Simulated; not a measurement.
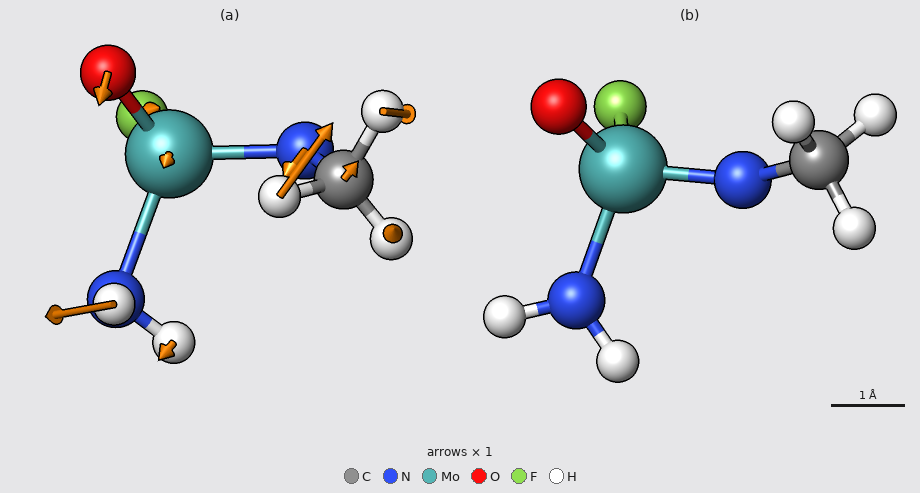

The structure of CH5FMoN2O (coarse preliminary run) before (left) and after (right) a relaxation, at one scale. The orange arrows give the displacements, at their true length.

A ball-and-stick model, seen at a tilt.

The start comes from a force field.

Method: RKS PBE-D4/def2-SVP.

Input file:
```yaml
crystal:
  periodic: [false, false, false]
  atoms:
    - {symbol: C, position_ang: [-1.252100, -1.041600, 0.738100]}
    - {symbol: N, position_ang: [-0.301200, -0.128000, 1.270000]}
    - {symbol: Mo, position_ang: [0.552400, 1.135800, 0.127600]}
    - {symbol: N, position_ang: [1.642700, 0.110400, -1.432900]}
    - {symbol: O, position_ang: [-0.635800, 2.272600, -0.578400]}
    - {symbol: F, position_ang: [1.919100, 2.171600, 1.200700]}
    - {symbol: H, position_ang: [-0.963300, -2.049800, 0.873100]}
    - {symbol: H, position_ang: [-1.382300, -0.773600, -0.363800]}
    - {symbol: H, position_ang: [-2.260800, -0.803400, 1.287700]}
    - {symbol: H, position_ang: [0.834700, -0.156600, -2.100400]}
    - {symbol: H, position_ang: [1.912000, -0.794400, -1.001200]}
basis:
  gaussian: {orbitals: def2-SVP}
hamiltonian: {xc: pbe, dispersion: d4}
relax: {f_tol: 0.03, max_steps: 200}
```

Launched with:
```bash
dft run in.yaml --threads 4 --pin off --events-out ev --progress --plain --max-ram 11315MiB
```

Summarise the run.

Answer. H10 moves most after the best rigid fit: 1.51 Å. Largest moves by element: H 1.51 Å, N 0.65 Å, O 0.54 Å, F 0.51 Å, C 0.35 Å, Mo 0.28 Å. Near-neighbour distances that change, for instance: Mo3–H8 2.762 → 3.396 Å, Mo3–N4 2.162 → 1.940 Å, N2–Mo3 1.905 → 1.746 Å, Mo3–F6 2.023 → 1.883 Å. Bond angles that change, for instance: C1–N2–Mo3 120.1° → 151.9°, Mo3–N4–H11 104.1° → 125.7°, Mo3–N4–H10 100.7° → 121.9°. Among other motions, groups turn about N2–Mo3 by about 65°. The energy falls by 2.430 eV in 19 geometry steps. The largest force component goes from 3.2 to 0.01 eV/Å. The run took 39 s on 4 threads of Arm Neoverse V2, on a shared host.
